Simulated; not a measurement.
# ClH$_{3}$Si···CH$_{5}$N: what the fields show

```yaml
atoms:
  - { symbol: Si, position_ang: [-1.8443, 0.6133, 0.2495] }
  - { symbol: H, position_ang: [-1.7033, -0.5594, 1.0868] }
  - { symbol: H, position_ang: [-1.5057, 0.3355, -1.1768] }
  - { symbol: H, position_ang: [-3.2273, 1.1731, 0.3447] }
  - { symbol: Cl, position_ang: [-0.5493, 2.0805, 0.9750] }
  - { symbol: H, position_ang: [0.2154, -0.6667, 0.9347] }
  - { symbol: N, position_ang: [0.7497, -1.1353, 0.2056] }
  - { symbol: C, position_ang: [1.7246, -0.2583, -0.4147] }
  - { symbol: H, position_ang: [0.0802, -1.4884, -0.4732] }
  - { symbol: H, position_ang: [2.4244, 0.1095, 0.3500] }
  - { symbol: H, position_ang: [1.3156, 0.6291, -0.9392] }
  - { symbol: H, position_ang: [2.3200, -0.8328, -1.1423] }
```

Not at a stationary point (largest force 1.0 eV/Å).

Method: RKS PBE0-D4/cc-pVDZ.

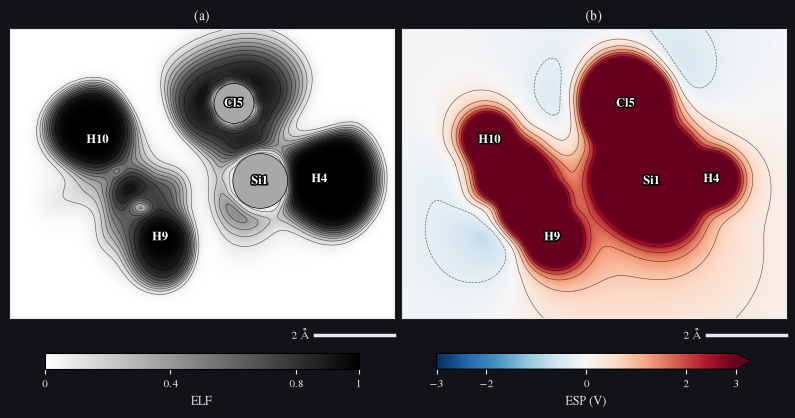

Figure 1. (a) ELF; (b) electrostatic potential on the plane of atoms H4, Si1 and Cl5. Grey discs cover the atomic cores in the ELF map.

Question: Read the bonding off the picture.

Answer: The section cuts through Si, H and Cl sites. Si–Cl (2.09 Å): the ELF peaks at about 0.85 between the atoms (a shared but strongly polarised pair). The ELF also peaks beside Cl5, away from the bonds: lone-pair regions. Outside the dense part of the complex the potential is most negative (−0.7 V) near N7, which lies off the plane.

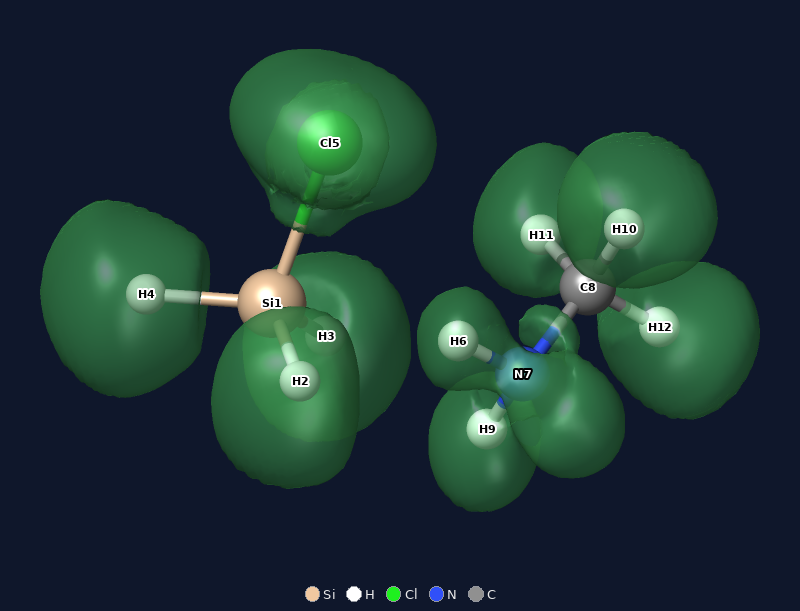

Figure 2. Isosurface of the ELF at 0.8 (green), seen across its widest extent. Only the valence region is drawn (cores and ρ < 0.01 e/Å³ removed).

Question: What do the ELF domains correspond to?

Answer: The surface consists of six regions around hydrogen nuclei, one region on Cl in which the atom's valence shell and bonds are merged and one joined region spread over several atoms (H, N), in which their bonds and any lone pairs are merged.


Si1···H6 (2.52 Å): the ELF dips to about 0.10 between them. C–N (1.45 Å): the ELF peaks at about 0.90 between the atoms, as expected for localised, covalent bonding.

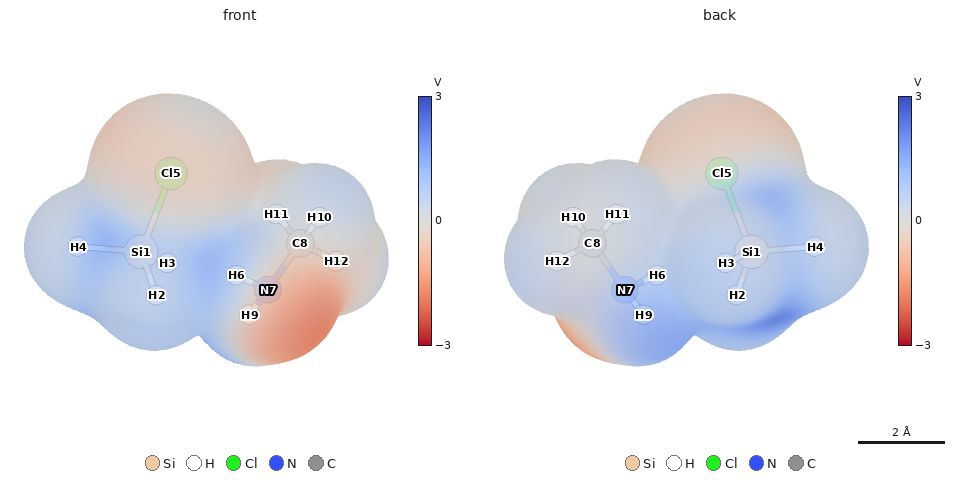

Figure 3. The molecular electrostatic potential painted on the density surface at 0.002 e/bohr³, seen from the front and from behind; the colour scale runs from red (negative) to blue (positive).

Question: Which sites attract a positive test charge, and which a negative one?

Answer: A positive charge is drawn to the negative regions and a negative charge to the positive ones. The most negative region (about −1.7 V, or −39 kcal/mol for a unit charge) lies over N7, the most positive (about +2.0 V, or +46 kcal/mol for a unit charge) over Si1. N7 is a likely acceptor of a hydrogen bond.

Time and hardware: the PBE0-D4/cc-pVDZ relaxation behind this (12 atoms in its input) took 90 s on 2 threads of Arm Neoverse N1, with a peak memory of 0.23 GiB. Launch command: `dft run input.yaml --threads 2 --pin off --max-ram 3072MiB --backend cpu --events-out ev --progress --plain --runs-dir out`. The host was shared, so the time is rough. The program was a development build.
